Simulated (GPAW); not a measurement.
# Screening of a field by VSi2As4 monolayer, part 2 of 2

Aim: the dipole that a field along the normal induces in VSi2As4 monolayer.

GPAW 26.7.0; GPAW, PAW setups; layer in a repeated cell with vacuum, relaxation of atoms and in-plane cell (the session's first sound run).

So far, upper work function (eV): step 3 (plane waves, PBE) 4.96.

## (7) Field on

Level of this step: GPAW, PAW setups; slab in vacuum (GPAW).

run.py

```python
import json
import numpy as np
from ase import Atoms
from gpaw import GPAW, PW
from gpaw.external import ConstantElectricField

slab = Atoms(
    ['As', 'Si', 'As', 'V', 'As', 'Si', 'As'],
    positions=[
        [0.00000, 0.00000, 9.00000],
        [-0.00000, 2.10247, 10.11776],
        [-0.00000, 2.10247, 12.49730],
        [0.00000, -0.00000, 13.93486],
        [-0.00000, 2.10247, 15.37243],
        [-0.00000, 2.10247, 17.75196],
        [0.00000, -0.00000, 18.86973]],
    cell=[[3.64159, -0.0, 0.0], [-1.82079, 3.15371, 0.0], [0.0, 0.0, 27.8697]],
    pbc=[True, True, False],
    magmoms=[0.0, 0.0, 0.0, 1.0, 0.0, 0.0, 0.0])

slab.calc = GPAW(mode=PW(400), xc='PBE', kpts={'size': (9, 9, 1), 'gamma': True},
                 occupations={'name': 'fermi-dirac', 'width': 0.05}, nbands='200%',
                 convergence={'density': 1e-05}, maxiter=200,
                 poissonsolver={'dipolelayer': 'xy'},
                 external=ConstantElectricField(0.05, [0, 0, 1]),
                 symmetry={'tolerance': 1e-3}, txt='slab.txt')
result = {}
energy = slab.get_potential_energy()
fermi = slab.calc.get_fermi_level()
v = slab.calc.get_electrostatic_potential().mean((0, 1)) - fermi
n = slab.calc.get_pseudo_density().mean((0, 1))
L = slab.cell[2, 2]
z = np.arange(len(v)) * L / len(v)
low, high = slab.positions[:, 2].min(), slab.positions[:, 2].max()
below, above = np.interp([low - 6.8, high + 6.8], z, v)
slopes = [np.interp(x, z, np.gradient(v, z)) for x in (low - 6.8, high + 6.8)]
eps = np.array([[slab.calc.get_eigenvalues(k, s) for k in range(len(slab.calc.get_ibz_k_points()))]
                for s in range(slab.calc.get_number_of_spins())]) - fermi
top, bottom = eps[eps < 0].max(), eps[eps > 0].min()
dipole = slab.get_dipole_moment()[2]
print(f'energy {energy:.4f} eV, Fermi level {fermi:.4f} eV, dipole {dipole:.5f} e A')
print(f'potential 6.8 A off the faces, from the Fermi level: lower {below:.4f} eV, upper {above:.4f} eV')
print(f'slope of the potential there: lower {slopes[0]:.5f}, upper {slopes[1]:.5f} eV/A')
print(f'nearest levels on the mesh: {top:.4f} and {bottom:.4f} eV')
print('magnetic moment', round(slab.get_magnetic_moment(), 3))
result.update(energy=energy, fermi=fermi, dipole=dipole, below=below, above=above, slopes=slopes, edges=[top, bottom],
              z=z.tolist(), v=v.tolist(), n=n.tolist(), positions=slab.positions.tolist(),
              forces=slab.get_forces(apply_constraint=False).tolist(), moments=slab.get_magnetic_moments().tolist())
json.dump(result, open('result.json', 'w'))
```

Command:

```
$ OMP_NUM_THREADS=1 OPENBLAS_NUM_THREADS=1 python run.py
```

Log:

```text
energy -38.7681 eV, Fermi level -0.0448 eV, dipole 0.03804 e A
potential 6.8 A off the faces, from the Fermi level: lower 5.2640 eV, upper 4.6645 eV
slope of the potential there: lower 0.00005, upper 0.00011 eV/A
nearest levels on the mesh: -0.0808 and 0.0712 eV
magnetic moment 0.975
```

Elapsed: 6 min, on 1 thread of Intel Xeon 6975P-C (Granite Rapids), shared host; peak memory 0.67 GiB.

The electrostatic potential energy of an electron (without an applied field's), less the Fermi level, planar mean oscillates, so the rows of the table below give means over windows of 1.75 Å about each position, cut where the curve ends. Its maxima inside the range that stand out by 2 % of the span (Å: eV): 9.6: -9.19, 11.4: 2.18, 13.2: -4.67, 14.7: -4.74, 16.5: 1.93, 18.3: -9.60. Its minima: 9.1: -14.1, 10.0: -11.1, 12.5: -12.7, 13.9: -10.9, 15.4: -12.8, 17.9: -11.4, 18.8: -14.6.

Table of electrostatic potential energy of an electron (without an applied field's), less the Fermi level, planar mean by z; means over each step:

```csv
z (Å),"electrostatic potential energy of an electron (without an applied field's), less the Fermi level, planar mean (eV)"
0.88,5.23
2.62,5.26
4.38,5.26
6.12,5.23
7.88,1.41
9.62,-10.8
11.38,-1.19
13.12,-8.67
14.88,-8.57
16.62,-1.37
18.38,-11.3
20.12,1.87
21.88,4.64
23.62,4.66
25.38,4.66
27.12,4.68
```

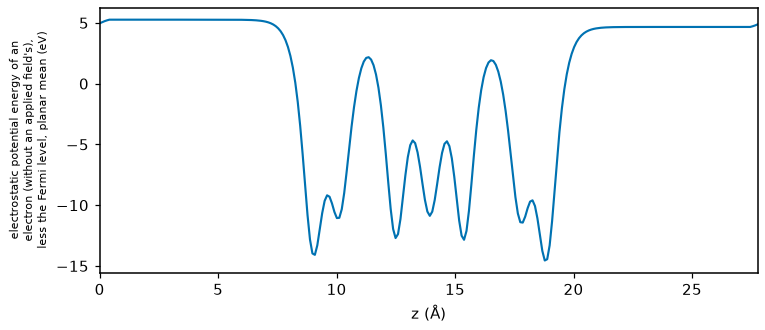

Electrostatic potential energy of an electron (without an applied field's), less the Fermi level, planar mean against z.

## (8) In a field

run.py, as its differences from that of step 7:

```diff
@@ -24,3 +24,3 @@
                  poissonsolver={'dipolelayer': 'xy'},
-                 external=ConstantElectricField(0.05, [0, 0, 1]),
+                 external=ConstantElectricField(0.1, [0, 0, 1]),
                  symmetry={'tolerance': 1e-3}, txt='slab.txt')
```

Log:

```text
energy -38.7709 eV, Fermi level -0.0450 eV, dipole 0.07602 e A
potential 6.8 A off the faces, from the Fermi level: lower 5.5639 eV, upper 4.3658 eV
slope of the potential there: lower 0.00012, upper 0.00019 eV/A
nearest levels on the mesh: -0.0808 and 0.0711 eV
magnetic moment 0.975
```

Wall time 6.5 min (1 thread); peak memory 0.66 GiB.

The dipole is now 0.0760 e Å, against 3.8e-4 in the run without a field.

## (9) In a field

run.py, as its differences from that of step 8:

```diff
@@ -24,3 +24,3 @@
                  poissonsolver={'dipolelayer': 'xy'},
-                 external=ConstantElectricField(0.1, [0, 0, 1]),
+                 external=ConstantElectricField(0.2, [0, 0, 1]),
                  symmetry={'tolerance': 1e-3}, txt='slab.txt')
```

Log:

```text
energy -38.7823 eV, Fermi level -0.0461 eV, dipole 0.15201 e A
potential 6.8 A off the faces, from the Fermi level: lower 6.1650 eV, upper 3.7691 eV
slope of the potential there: lower 0.00028, upper 0.00035 eV/A
nearest levels on the mesh: -0.0809 and 0.0708 eV
magnetic moment 0.975
```

Wall time 6.2 min (1 thread); peak memory 0.66 GiB.

The dipole is now 0.152 e Å, against 3.8e-4 in the run without a field.

## (10) Field on

run.py, as its differences from that of step 9:

```diff
@@ -24,3 +24,3 @@
                  poissonsolver={'dipolelayer': 'xy'},
-                 external=ConstantElectricField(0.2, [0, 0, 1]),
+                 external=ConstantElectricField(0.3, [0, 0, 1]),
                  symmetry={'tolerance': 1e-3}, txt='slab.txt')
```

Log:

```text
energy -38.8013 eV, Fermi level -0.0481 eV, dipole 0.22807 e A
potential 6.8 A off the faces, from the Fermi level: lower 6.7685 eV, upper 3.1738 eV
slope of the potential there: lower 0.00044, upper 0.00051 eV/A
nearest levels on the mesh: -0.0812 and 0.0704 eV
magnetic moment 0.975
```

Wall time 5.5 min (1 thread); peak memory 0.67 GiB.

The electrostatic potential energy of an electron (without an applied field's), less the Fermi level, planar mean oscillates, so the rows of the table below give means over windows of 1.81 Å about each position, cut where the curve ends. Its maxima inside the range that stand out by 2 % of the span (Å: eV): 1.3: 6.77, 9.6: -8.16, 11.4: 2.80, 13.2: -4.50, 14.7: -4.92, 16.5: 1.31, 18.3: -10.6. Its minima: 9.1: -12.9, 10.1: -10.1, 12.5: -12.3, 13.9: -10.9, 15.4: -13.2, 17.9: -12.4, 18.8: -15.7.

Table of electrostatic potential energy of an electron (without an applied field's), less the Fermi level, planar mean by z; means over each step:

```csv
z (Å),"electrostatic potential energy of an electron (without an applied field's), less the Fermi level, planar mean (eV)"
0.91,6.58
2.71,6.77
4.52,6.77
6.33,6.70
8.14,-0.0603
9.95,-7.95
11.76,-2.77
13.57,-7.75
15.38,-7.10
17.20,-4.97
19.00,-9.19
20.81,2.75
22.62,3.17
24.43,3.17
26.24,3.17
```

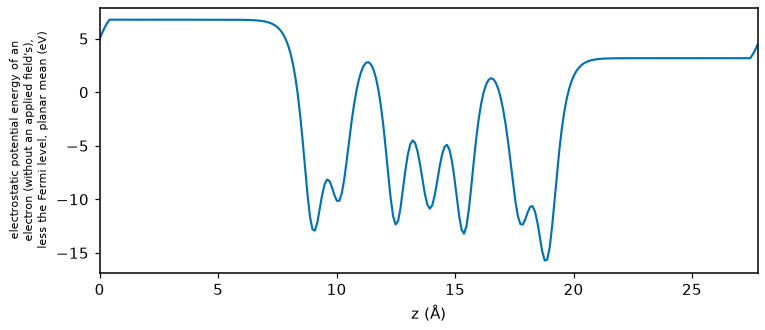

Electrostatic potential energy of an electron (without an applied field's), less the Fermi level, planar mean against z.

The dipole is now 0.228 e Å, against 3.8e-4 in the run without a field.

## (11) The series

The members are put on one axis.

This step: induced dipole against applied field (GPAW 26.7.0).

Dipole along the normal against field:

```csv
field (V/Å),dipole along the normal (e·Å)
-0.200,-0.152
-0.100,-0.0760
-0.050,-0.0380
0.000,3.8e-4
0.050,0.0380
0.100,0.0760
0.200,0.152
0.300,0.228
```

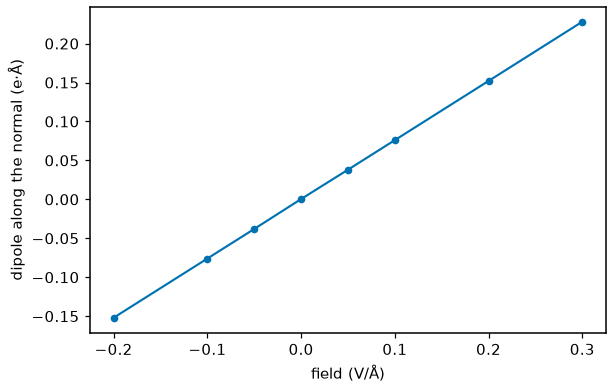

Dipole along the normal, plotted against field.

## (12) A changed run

One more run, with changed settings.

This step: GPAW, PAW setups; slab in vacuum (GPAW 26.7.0).

run.py, as its differences from that of step 10:

```diff
@@ -4,3 +4,2 @@
 from gpaw import GPAW, PW
-from gpaw.external import ConstantElectricField
 
@@ -20,7 +19,6 @@
 
-slab.calc = GPAW(mode=PW(400), xc='PBE', kpts={'size': (9, 9, 1), 'gamma': True},
+slab.calc = GPAW(mode=PW(60), xc='PBE', kpts={'size': (9, 9, 1), 'gamma': True},
                  occupations={'name': 'fermi-dirac', 'width': 0.05}, nbands='200%',
-                 convergence={'density': 1e-05}, maxiter=200,
+                 convergence={'density': 1e-05}, maxiter=100,
                  poissonsolver={'dipolelayer': 'xy'},
-                 external=ConstantElectricField(0.3, [0, 0, 1]),
                  symmetry={'tolerance': 1e-3}, txt='slab.txt')
```

Log:

```text
energy 110.5429 eV, Fermi level 0.8496 eV, dipole 0.00040 e A
potential 6.8 A off the faces, from the Fermi level: lower 5.4017 eV, upper 5.3929 eV
slope of the potential there: lower -0.07616, upper 0.07616 eV/A
nearest levels on the mesh: -0.0515 and 0.0018 eV
magnetic moment -0.0
```

Wall time 13 s (1 thread); peak memory 0.14 GiB.

The run finished. A setting was moved off its sound value on purpose, so it serves as a test and not as the result.

The fault put into the input: a cutoff far too low (ecut = 60).

Side by side:

```csv
quantity,this run,sound run,difference
sum of the site moments (μB),-2.488e-6,0.83288,-0.833
```

One result that differs is the sum of the site moments, -2.5e-6 μB against 0.833 μB.

## (13) Summary of results

```json
{
  "work function, upper and lower face": "4.960 and 4.968 eV",
  "dipole along the normal": "3.8e-4 e Å, near the numerical noise",
  "induced dipole per field": "0.760 e Å per V/Å",
  "out-of-plane polarisability per area, α/(ε0 A)": "12.0 Å"
}
```

The field induces 0.760 e Å per V/Å, a polarisable thickness α/(ε0 A) of 12.0 Å beside 9.87 Å between the outermost nuclei. A perfect conductor would give the distance between its two image planes; a dielectric of thickness t gives t(1 - 1/ε). The induced dipole is linear in the field over this range. The small printed dipole stands for a step of -6.0 meV from the lower to the upper face, and the probes find -8.4 meV; values this small are near the numerical noise of both. One magnetic start was tried; another order may lie lower. The layer's cell and atoms come from the relaxation; spin-orbit coupling and temperature are left out.

[Logs are printed without paths, hosts, clocks, repeated set-up lines and the standing remarks that a program may print on its own settings, such as how far it seeks lower states.]

[Hosts, paths, dates, database ids (printed as entryN), source tags and the programs' standing remarks are cut or masked in the printed files.]
